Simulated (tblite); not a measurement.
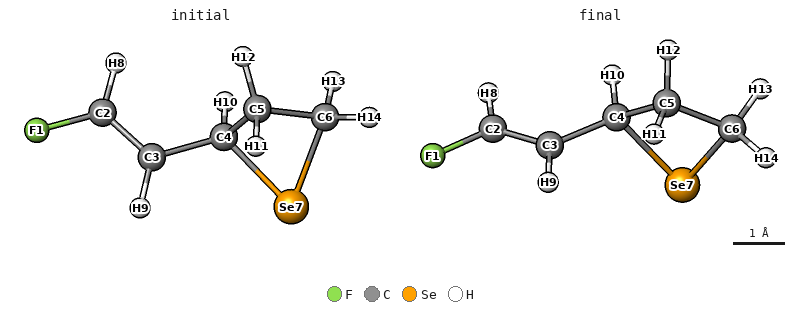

The structure of C5H7FSe before (left) and after (right) a relaxation, at one scale.

A ball-and-stick model, seen at a tilt.

These are results of tblite 0.8.0, GFN2-xTB geometry optimisation, gas phase, not measurements. 

**Describe what moved and what it gained.**

Over 91 geometry steps the energy falls by 1.078 eV. The atom that moves furthest after the best rigid fit is H8 (1.01 Å). By element the largest moves are H 1.01 Å, Se 0.87 Å, F 0.52 Å, C 0.43 Å. Among the contacts that change: C4–Se7 1.907 → 2.040 Å, C6–Se7 1.949 → 1.986 Å, C3–C4 1.505 → 1.468 Å, F1–C2 1.366 → 1.340 Å. Among the angles between lasting bonds that change: C4–C5–C6 85.7° → 99.5°, Se7–C4–H10 116.8° → 106.3°, F1–C2–H8 122.1° → 112.1°. Among other motions, torsion angles change about C3–C4 by about 50°, C4–C5 by about 25°, C5–C6 by about 25°.

Timing: the GFN2-xTB geometry optimisation behind this (14 atoms in its input) needed 0.34 s of wall time on one thread of AMD EPYC 9R45, with a peak memory of 0.18 GiB. The host was shared, so the time is rough.
